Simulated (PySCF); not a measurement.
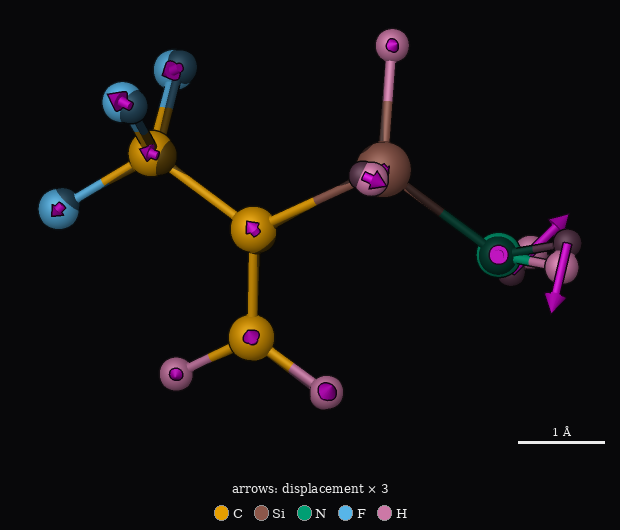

This is a relaxation of C3H6F3NSi. The starting structure is drawn faded, the final one solid; purple arrows show the displacements, 3 times their true length. The two geometries are superimposed by the best rigid fit.

The picture is a ball-and-stick view, seen at a tilt.

The start comes from GFN2-xTB. Its atoms were then displaced at random by about 0.01 Å.

Computed with PBE0-D3(BJ)/def2-SVP geometry optimisation, gas phase in PySCF. 

What did the optimiser do to the structure, and how much energy did it gain?

The largest move after the best rigid fit is that of an H atom, 0.33 Å. Largest moves by element: H 0.33 Å, F 0.12 Å, N 0.10 Å, C 0.08 Å, Si 0.05 Å. Among the contacts that change: C–H 1.045 → 1.094 Å, H–N 0.966 → 1.013 Å, H–Si 1.460 → 1.497 Å, N–Si 1.759 → 1.730 Å. Among the angles between lasting bonds that change: Si–C–C 112.9° → 118.8°, Si–N–H 115.1° → 120.3°, C–C–Si 126.0° → 120.9°. Among other motions, groups turn about N–Si by about 20°. The energy falls by 5.37 kcal/mol in 9 geometry steps. The run took 2.6 min on 1 thread of Arm Neoverse N1, on a shared host.
